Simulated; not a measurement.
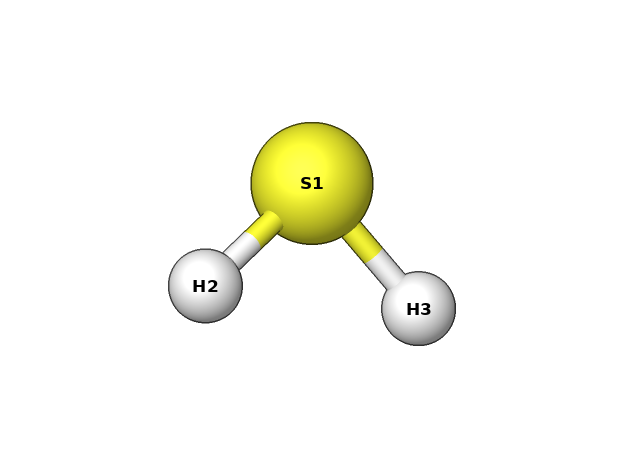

Atoms carry their numbers in the input. The computed structure is the end point of a PBE0-D4/def2-TZVP optimisation.

Give these bond angles: H2–S1–H3.

```tsv
angle	degrees
H2–S1–H3	92.3
```

Run time: the PBE0-D4/def2-TZVP relaxation behind this (3 atoms in its input) took 0.65 s of wall time on 4 threads of Arm Neoverse V1. The host was shared with other jobs. The program was a development build.
